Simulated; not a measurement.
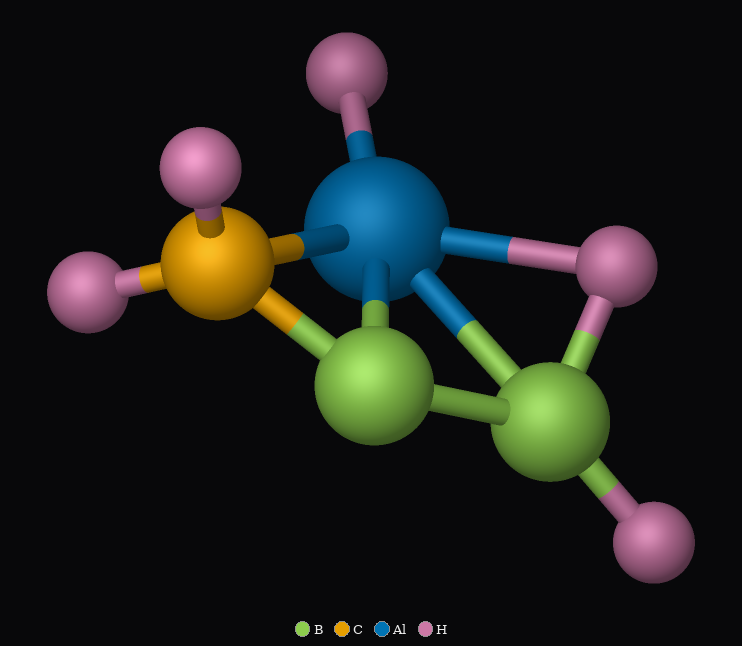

Rendered structure (ball-and-stick style). Every bond is drawn as one stick, whatever its order.

**Give the formula.**

CH5AlB2, 9 atoms: 1 carbon, 5 hydrogen, 1 aluminium and 2 boron.

**How many atoms are distinct by symmetry?**

9: 1 B, 1 B, 1 C, 1 Al, 1 H, 1 H, 1 H, 1 H, 1 H.

**What is the point group of this geometry?**

C1.

**How many bonds of each kind are drawn?**

2 B–H, 2 Al–H, 2 Al–B, 2 C–H, 1 B–B, 1 C–B, 1 C–Al. Sticks follow a distance rule.

More results for the same structure follow; atom numbers are the same in all pictures, views and colours differ. Computed geometry: PBE0-D4/def2-TZVP optimisation. No frequency run is at hand to confirm it as a minimum.

**Shape**

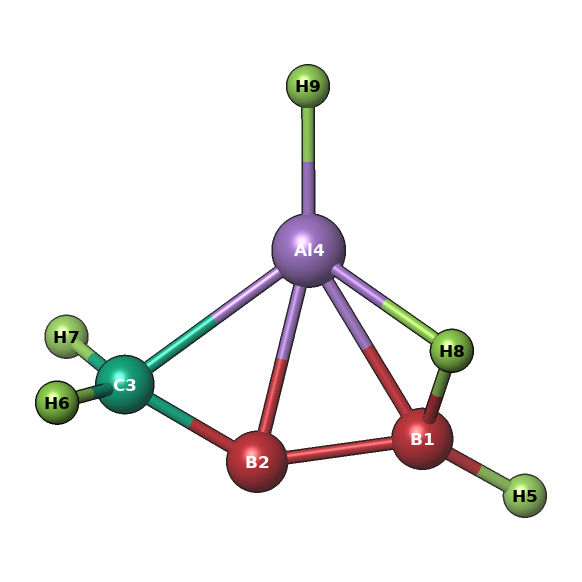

No frequency run is at hand to confirm it as a minimum.

Give the bond lengths.

```
  bond  length (Å)
 B1–B2       1.575
B1–Al4       2.079
 B1–H5       1.187
 B1–H8       1.277
 B2–C3       1.460
B2–Al4       2.055
C3–Al4       2.154
 C3–H6       1.088
 C3–H7       1.094
Al4–H8       1.857
Al4–H9       1.572
```

**Electronic properties**

No frequency run is at hand to confirm it as a minimum. Method: RKS PBE0-D4/def2-TZVPP.

**What is the dispersion correction?**

−13.4 kJ/mol.

**Give the HOMO energy (Kohn–Sham orbital) at this level.**

−6.31 eV.

**Estimate the LUMO energy (Kohn–Sham orbital).**

−1.34 eV.

**Charges**

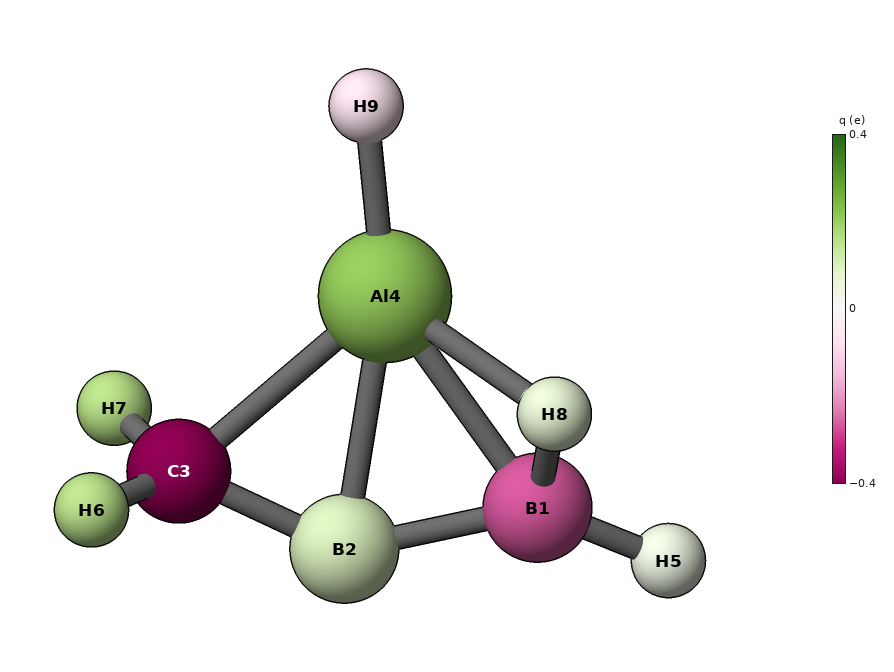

Atoms are coloured by their Mulliken charges. No frequency run is at hand to confirm it as a minimum. Level of theory: RKS PBE0-D4/def2-TZVP.

**Which atom carries the highest charge (most positive or least negative)?**

Al4 (0.21 e).

**And the lowest?**

C3 (−0.39 e).

List the Mulliken charges.

```csv
atom,value (e)
B1,−0.26
B2,0.10
C3,−0.39
Al4,0.21
H5,0.04
H6,0.15
H7,0.15
H8,0.07
H9,−0.06
```

**Dipole moment**

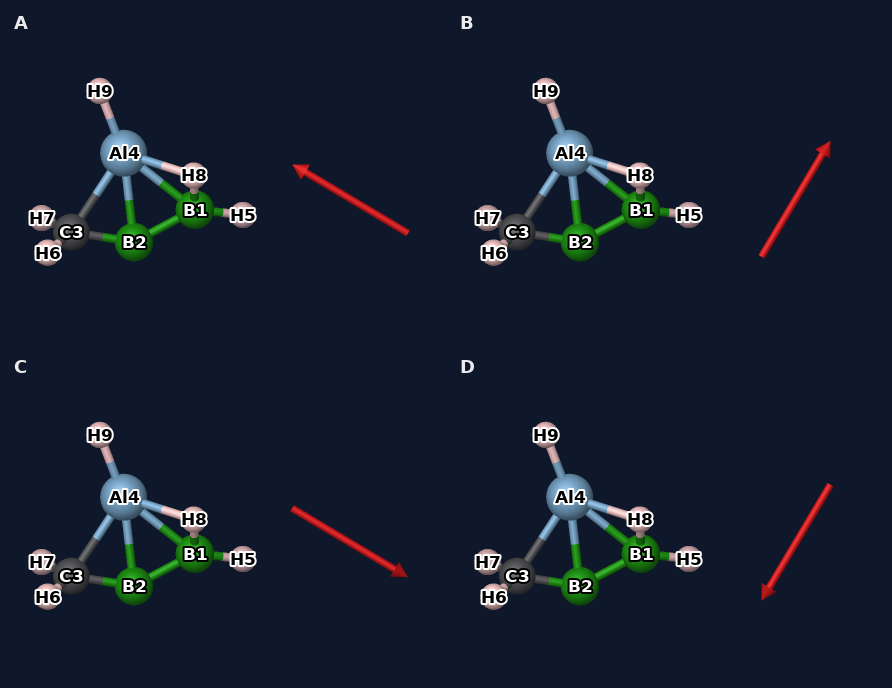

The same molecule four times, each with an arrow. No frequency run is at hand to confirm it as a minimum. Level of theory: RKS PBE0-D4/def2-TZVP.

**Which arrow points along the dipole moment, from the negative to the positive end?**

A. The dipole moment is 2.33 D; it points from the side of H5 to the side of H9 (the outermost atoms at the two ends).

Mulliken values depend strongly on the basis set and can even reverse the polarity of a bond.

Wall time of the runs with 9 atoms in the input: PBE0-D4/def2-TZVPP, 3.4 s; PBE0-D4/def2-TZVP, 29 s. They ran on 2 threads of Intel Xeon Platinum 8259CL. Launch command: `dft run in.yaml --threads 2 --pin off --events-out ev --progress --plain --max-ram 4352MiB`. The times give a sense of scale, and aren't a controlled comparison. The hosts were shared with other jobs. The program was a development build.
